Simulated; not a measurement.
# Hf$_{5}$Ta: single-point calculation

The run: single-point calculation of Hf$_{5}$Ta (slab, 6 atoms in the cell). Method and program: DFT, LDA, PAW with the program's default frozen-core files, scalar-relativistic, no spin polarisation.

It belongs to a series of runs on one base structure; here: Ta in place of Hf in the outer layer, PAW files. Figures and captions count atoms from 1; the log counts them from 0 in places.

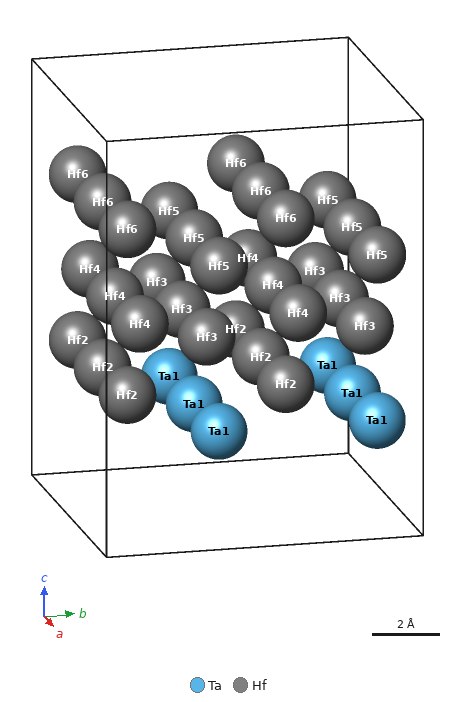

Fig. 1: The input geometry (spheres-only view of the 3 × 2 repeat of the cell, with the vacuum cut short, seen slightly off an axis; atoms are numbered from 1 in the order of the input).

**The input**
```yaml
crystal:
  lattice:
    - [3.1190139511, 0.0, 0.0]
    - [0.0, 4.9418267784, 0.0]
    - [0.0, 0.0, 22.3027]
  atoms:
    - { symbol: Ta, position: [0.75, 0.75, 0.363155149] }
    - { symbol: Hf, position: [0.25, 0.25, 0.402721293] }
    - { symbol: Hf, position: [0.25, 0.75, 0.4773402291] }
    - { symbol: Hf, position: [0.75, 0.25, 0.5226597711] }
    - { symbol: Hf, position: [0.75, 0.75, 0.5972787119] }
    - { symbol: Hf, position: [0.25, 0.25, 0.6368448459] }
kpoints:
  mp_grid: { grid: [12, 8, 1] }
scf:
  occupations: { method: fermi_dirac, width: 0.05 }
hamiltonian:
  xc: lda
  pseudopotentials: { kind: paw }
output:
  forces: true
  stress: true
  eigenvalues: true
efield:
  axis: 3
  amplitude: 0
  dipole_correction: true
```

Launched with:
```bash
dft run input.yaml --threads 2 --pin off --max-ram 4096MiB --backend cpu --events-out ev --progress --plain --runs-dir out
```

**What the program printed**
```
Engine: dft, aarch64-unknown-linux-gnu
Pseudopotentials: kind: paw
Pseudopotential: Ta, paw, valence charge 13, recommended cutoff 420 eV (normal), Ta.paw
Pseudopotential: Hf, paw, valence charge 26, recommended cutoff 420 eV (normal), Hf.paw
Functional definition: SPW92
  exchange = slater_x
  correlation = pw_c
Crystal: 6 atoms, lattice volume = 343.765 Å³
Basis set: ecut = 420 eV, 6737 PW (Γ)
Bands: 86, of which v1, the nominal top of the filled ones, is band 72 counted from 1 (71 counted from 0)
Symmetry: 4 space group operations
Space group: Pmm2 (ITA 25), of the structure as read, at distance tolerance 7.0e-5 Å
k-points: 35 of 96
Non-local potential: Ta, projectors of the file, l = 0: 3, l = 1: 2, l = 2: 2, l = 3: 1
Non-local potential: Hf, projectors of the file, l = 0: 3, l = 1: 2, l = 2: 2, l = 3: 3
PAW form: soft (Blöchl's): semilocal exchange-correlation on the pseudo side does not see the compensation charge
PAW frozen core: Ta, regenerated for the run's functional, and the local potential with it (the file was generated under x = pbe(κ = 0.804, μ = 0.2195149727645171), c = pbe(β = 0.06672455060314922))
PAW frozen core: Hf, regenerated for the run's functional, and the local potential with it (the file was generated under x = pbe(κ = 0.804, μ = 0.2195149727645171), c = pbe(β = 0.06672455060314922))
PAW one-centre angular grid: Ta, 590 points (default); XC on 64 Gauss nodes
PAW one-centre angular grid: Hf, 590 points (default); XC on 64 Gauss nodes
Initial density: superposition of atomic densities (neutral atoms: chi_scale 0, normalization atom), corrected by the library's trained network
Initial wavefunctions: pseudopotential atomic-orbital guess
Functional: x = slater, c = lda
SCF iter   1: F=—  HF=-87061.964210 eV  |F-HF|=—  |Δ(HF+E_count)|=         —  Δρ=5.27e-3  dr2=2.41e-1  ethr=1.77e-3  p=0.025 e·Å  D=1.31e-2 V/Å  ΔV_dip=-0.29 eV  dr2_dipole=2.12e-3  V_vac-E_F(+/−)=4.35/4.64 eV  ⟨swp⟩=6.6  Hψ=10166  notcnv=0  defer=13
efield: sawtooth ramp at fractional position 0.9500 (placed from the atoms, in the widest stretch of the axis that holds none; the zero of the levels goes with the place), width 0.1000; the density the first Hamiltonian is built on has a dipole p = 0.025 e·Å; the dipole correction subtracts the counter field D = 1.31e-2 V/Å, which shifts the + side's vacuum level by -0.29 eV against the − side's; the planar-averaged density in the ramp window peaks in size at 1.1e-4 e/Å³
preconditioner: auto → LDOS  [metal: Δε(μ)=0.011 eV  Ē_g=17.023 eV  σ=0.050 eV  W_gap=0.06  n_scr=64 (ndim 8)  ℏωp=22.9 eV  f_vac=0.575  D(μ)=8.23/eV (n_scr^D=42)  β→1.0]
SCF iter   2: F=—  HF=-87061.931397 eV  |F-HF|=—  |Δ(HF+E_count)|=   3.28e-2  Δρ=2.37e-3  dr2=5.28e-2  ethr=1.69e-4  p=0.034 e·Å  D=1.79e-2 V/Å  ΔV_dip=-0.40 eV  dr2_dipole=8.34e-3  V_vac-E_F(+/−)=4.19/4.59 eV  ⟨swp⟩=3.3  Hψ=6333  notcnv=0  defer=88
SCF iter   3: F=—  HF=-87061.928502 eV  |F-HF|=—  |Δ(HF+E_count)|=   2.89e-3  Δρ=1.28e-3  dr2=1.30e-2  ethr=3.69e-5  p=0.034 e·Å  D=1.78e-2 V/Å  ΔV_dip=-0.40 eV  dr2_dipole=1.79e-4  V_vac-E_F(+/−)=4.19/4.59 eV  ⟨swp⟩=2.1  Hψ=5571  notcnv=0  defer=88
SCF iter   4: F=—  HF=-87061.924916 eV  |F-HF|=—  |Δ(HF+E_count)|=   3.59e-3  Δρ=4.72e-4  dr2=2.16e-3  ethr=9.09e-6  p=0.035 e·Å  D=1.86e-2 V/Å  ΔV_dip=-0.42 eV  dr2_dipole=3.30e-4  V_vac-E_F(+/−)=4.15/4.57 eV  ⟨swp⟩=2.2  Hψ=5650  notcnv=0  defer=88
SCF iter   5: F=—  HF=-87061.924605 eV  |F-HF|=—  |Δ(HF+E_count)|=   3.11e-4  Δρ=1.62e-4  dr2=1.76e-4  ethr=1.51e-6  p=0.036 e·Å  D=1.90e-2 V/Å  ΔV_dip=-0.42 eV  dr2_dipole=5.38e-6  V_vac-E_F(+/−)=4.13/4.56 eV  ⟨swp⟩=2.0  Hψ=4969  notcnv=0  defer=88
SCF iter   6: F=—  HF=-87061.924586 eV  |F-HF|=—  |Δ(HF+E_count)|=   1.94e-5  Δρ=5.18e-5  dr2=2.46e-5  ethr=1.23e-7  p=0.036 e·Å  D=1.91e-2 V/Å  ΔV_dip=-0.43 eV  dr2_dipole=1.31e-7  V_vac-E_F(+/−)=4.12/4.55 eV  ⟨swp⟩=2.0  Hψ=5114  notcnv=0  defer=88
SCF iter   7: F=—  HF=-87061.924662 eV  |F-HF|=—  |Δ(HF+E_count)|=   7.64e-5  Δρ=2.07e-5  dr2=3.38e-6  ethr=1.72e-8  p=0.036 e·Å  D=1.91e-2 V/Å  ΔV_dip=-0.43 eV  dr2_dipole=1.50e-8  V_vac-E_F(+/−)=4.12/4.55 eV  ⟨swp⟩=2.1  Hψ=4724  notcnv=0  defer=88
SCF iter   8: F=—  HF=-87061.924663 eV  |F-HF|=—  |Δ(HF+E_count)|=   3.70e-7  Δρ=6.28e-6  dr2=2.58e-7  ethr=2.36e-9  p=0.036 e·Å  D=1.91e-2 V/Å  ΔV_dip=-0.43 eV  dr2_dipole=8.86e-11  V_vac-E_F(+/−)=4.12/4.54 eV  ⟨swp⟩=2.2  Hψ=4634  notcnv=0  defer=88
SCF iter   9: F=—  HF=-87061.924663 eV  |F-HF|=—  |Δ(HF+E_count)|=   1.84e-7  Δρ=3.11e-6  dr2=1.03e-7  ethr=6.99e-11  p=0.036 e·Å  D=1.91e-2 V/Å  ΔV_dip=-0.43 eV  dr2_dipole=1.67e-8  V_vac-E_F(+/−)=4.12/4.54 eV  ⟨swp⟩=14.0  Hψ=15984  notcnv=0
SCF iter  10: F=-87061.924663 eV  HF=-87061.924663 eV  |F-HF|=9.18e-9  |Δ(HF+E_count)|=   8.98e-9  Δρ=1.47e-6  dr2=7.96e-9  ethr=6.99e-11  p=0.036 e·Å  D=1.91e-2 V/Å  ΔV_dip=-0.43 eV  dr2_dipole=3.39e-11  V_vac-E_F(+/−)=4.12/4.54 eV  ⟨swp⟩=5.1  Hψ=11038  notcnv=0
SCF 1 converged in 10 iterations: F = -87061.924663 eV  dr2 = 7.96e-9
  greatest PAW one-centre occupation: 1.000 electrons in one spin orbital (limit 2), on the Ta atom at site 0 (counted from 0), in its partial waves of l = 0
```

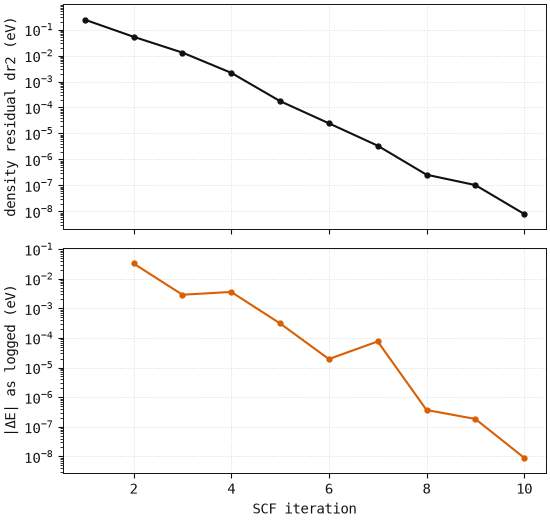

Fig. 2: Convergence of the self-consistent field: density residual dr2 and size of the energy change against the SCF iteration. The residual falls at every step.

```
SCF converged after 10 iterations
Free energy (F): -87061.924663 eV
Harris-Foulkes:  -87061.924663 eV  (|F-HF|=9.18e-9)
Internal energy: -87061.857053 eV  (E = F + TS)
E sigma→0 (E₀):  -87061.890858 eV
Entropy (-TS):   -0.067610 eV (-11.268 meV/atom)
Fermi energy:    4.732105 eV
Dipole field:    D = 0.019115 V/Å  (p = 0.036315 e·Å, saw-weighted, corrected)
Work function:   Φ+ = 4.1153 eV   Φ− = 4.5416 eV
Levels:          The Fermi level and band energies are counted from a zero that moves with the ramp; work functions are not
--- Per-component energies (eV) ---
  E_band       = -2073.593016
  E_kinetic    = 2495.080799
  E_local      = -228512.441477  (includes V_loc(G=0)·N_el)
  E_nonlocal   = -6142.490105
  E_hartree    = 112337.820059
  E_xc         = -1702.887769
  E_vxc        = -1534.405031  (∫ρ·V_xc dr)
  E_paw        = -41580.122115  (= ΣΔE_a)
  E_vpaw       = 6945.783751  (= ΣTr[D̂ρ^β])
  E_aug_tail   = 0.000130  (compensation charges beyond the density's cutoff)
  E_efield     = 0.000347  (sawtooth field / dipole correction)
  E_vefield    = -0.757727  (∫n·V_field dr)
  E_ewald      = 76030.637963
  E_core_change = 12.545116  (= ΣΔE_core)
  E_smearing   = -0.067610  (= −TS)
  E_closure    = -0.000000  (closes the sum)
  Σ components = -87061.924663   (vs F -87061.924663, Δ=0.00e0)
--- Forces (eV/Å), atoms counted from 1 ---
  atom   1  Ta    -0.00000000     0.00000000     1.38057684
  atom   2  Hf    -0.00000000     0.00000000    -0.93726344
  atom   3  Hf     0.00000000     0.00000000    -0.53447008
  atom   4  Hf    -0.00000000     0.00000000     0.15772167
  atom   5  Hf     0.00000000     0.00000000    -0.02726350
  atom   6  Hf     0.00000000    -0.00000000    -0.03932842
  max |Σ_I F_I| component: 2.69e-5 eV/Å
--- Stress (GPa, compression-positive) ---
       -4.019583       0.000000      -0.000000
        0.000000      -1.683172       0.000000
       -0.000000       0.000000      -0.936159
  P = ⅓ Tr σ = -2.2130 GPa (-22.130 kbar)
--- Band table (eV; the first three rows and the last of 35) ---
  k-point 0: bands = ["-63.2996", "-57.4062", "-57.0414", "-56.9697", "-56.8819", "-56.8188", "-29.9041", "-29.7679", "-29.4862", "-26.3514", "-26.3083", "-26.0661", "-25.8924", "-25.7818", "-25.7481", "-25.6948", "-25.5165", "-25.4934", "-25.4389", "-25.4287", "-25.3280", "-25.3246", "-25.2010", "-25.1747", "-7.4765", "-7.4728", "-7.4306", "-7.4256", "-7.4126", "-7.3968", "-7.3620", "-7.0789", "-7.0772", "-7.0560", "-7.0558", "-7.0466", "-7.0433", "-7.0351", "-7.0204", "-7.0092", "-6.9908", "-6.9906", "-6.9751", "-6.9730", "-6.9695", "-6.9223", "-6.9071", "-6.9008", "-6.8963", "-6.8886", "-6.8758", "-6.8633", "-6.8614", "-6.8502", "-6.8496", "-6.8478", "-6.8394", "-6.8318", "-6.7986", "-2.3209", "-0.8744", "0.7082", "1.2632", "1.8483", "2.1945", "2.7927", "3.9629", "4.2793", "4.3044", "4.5983", "4.7057", "5.3528", "5.4019", "5.4198", "5.9513", "5.9886", "6.0785", "6.1054", "6.3087", "6.3329", "6.4746", "6.5427", "6.6145", "7.1148", "7.5091", "7.5822"]
  k-point 1: bands = ["-63.2996", "-57.4058", "-57.0408", "-56.9695", "-56.8813", "-56.8207", "-29.9047", "-29.7657", "-29.4860", "-26.3568", "-26.2818", "-26.0682", "-25.8907", "-25.8012", "-25.7766", "-25.6390", "-25.5147", "-25.4779", "-25.4695", "-25.4325", "-25.3254", "-25.3089", "-25.2311", "-25.1814", "-7.4764", "-7.4728", "-7.4307", "-7.4257", "-7.4127", "-7.3969", "-7.3621", "-7.0788", "-7.0774", "-7.0561", "-7.0557", "-7.0466", "-7.0424", "-7.0352", "-7.0208", "-7.0090", "-6.9915", "-6.9898", "-6.9754", "-6.9715", "-6.9696", "-6.9228", "-6.9071", "-6.9016", "-6.8971", "-6.8897", "-6.8765", "-6.8667", "-6.8582", "-6.8509", "-6.8488", "-6.8459", "-6.8386", "-6.8319", "-6.7990", "-2.1700", "-0.7573", "0.6971", "1.2207", "1.8639", "2.1364", "2.9234", "3.7631", "4.0077", "4.3092", "4.6198", "4.8283", "5.3088", "5.4941", "5.5872", "5.6965", "5.8854", "5.9679", "6.0342", "6.1135", "6.3442", "6.4142", "6.5571", "6.5630", "7.2713", "7.6154", "7.7620"]
  k-point 2: bands = ["-63.2996", "-57.4049", "-57.0395", "-56.9689", "-56.8795", "-56.8255", "-29.9060", "-29.7603", "-29.4855", "-26.3683", "-26.2120", "-26.0671", "-25.9269", "-25.8159", "-25.7633", "-25.5939", "-25.5182", "-25.5105", "-25.4432", "-25.4362", "-25.3163", "-25.3065", "-25.2947", "-25.2000", "-7.4760", "-7.4729", "-7.4309", "-7.4259", "-7.4131", "-7.3970", "-7.3622", "-7.0787", "-7.0779", "-7.0563", "-7.0555", "-7.0458", "-7.0410", "-7.0356", "-7.0219", "-7.0086", "-6.9921", "-6.9891", "-6.9745", "-6.9699", "-6.9693", "-6.9233", "-6.9087", "-6.9034", "-6.8986", "-6.8925", "-6.8785", "-6.8680", "-6.8567", "-6.8519", "-6.8458", "-6.8425", "-6.8372", "-6.8323", "-6.8001", "-1.7354", "-0.4180", "0.7184", "1.0110", "1.8106", "1.9302", "3.2102", "3.4561", "3.6746", "4.3564", "4.5785", "5.0273", "5.1318", "5.2943", "5.5009", "5.6264", "5.6341", "5.7627", "5.9642", "6.0528", "6.1974", "6.3771", "6.5228", "6.5575", "7.2899", "7.8417", "8.0624"]
  k-point 34: bands = ["-63.2836", "-57.3779", "-57.0113", "-56.9404", "-56.8527", "-56.8098", "-29.8653", "-29.8440", "-29.7243", "-26.3967", "-26.2659", "-26.2531", "-26.0468", "-26.0012", "-25.9945", "-25.8202", "-25.6977", "-25.5985", "-25.5609", "-25.5471", "-25.3943", "-25.3856", "-25.3698", "-25.3588", "-7.4728", "-7.4712", "-7.4470", "-7.4246", "-7.3975", "-7.3967", "-7.3608", "-7.0837", "-7.0688", "-7.0668", "-7.0444", "-7.0433", "-7.0406", "-7.0398", "-7.0250", "-7.0041", "-6.9960", "-6.9877", "-6.9767", "-6.9693", "-6.9657", "-6.9144", "-6.9065", "-6.9033", "-6.9015", "-6.8805", "-6.8804", "-6.8651", "-6.8635", "-6.8630", "-6.8595", "-6.8428", "-6.8395", "-6.8286", "-6.8039", "1.3951", "1.3955", "1.4779", "1.5547", "2.0806", "2.1364", "3.4052", "3.6784", "3.6829", "3.7205", "4.1656", "4.1705", "4.9073", "5.2551", "5.4444", "5.4722", "5.8036", "6.0530", "6.5793", "6.5821", "6.8410", "7.1146", "7.8197", "7.8561", "7.9017", "8.0087", "8.4417"]
```

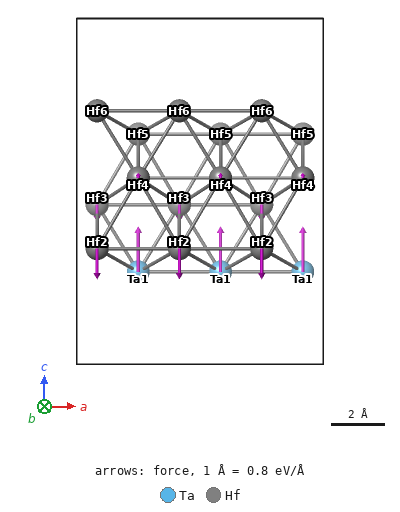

Fig. 3: Forces on the atoms as pink arrows (ball-and-stick view of the 3 × 1 repeat of the cell, with the vacuum cut short, along the b axis; atoms are numbered from 1 in the order of the input); the smallest are left out. The largest act on Ta1 (1.38 eV/Å); Hf2 (0.94 eV/Å); Hf3 (0.53 eV/Å). The geometry is not a stationary point of this energy.

**Key numbers**

| quantity | value |
| --- | --- |
| outcome | converged |
| electrons treated | 143 |
| free energy | −87061.9247 eV |
| Fermi energy | 4.732 eV |
| largest force (length of the vector) | 1.381 eV/Å |
| hardware | 2 threads of Arm Neoverse V2, 24 GiB of memory available, shared host |
| wall time | 50 s (CPU time 100 s) |
| peak memory | 1 GiB |

**Notes**

Spin–orbit coupling is left out, which matters for Hf and Ta.
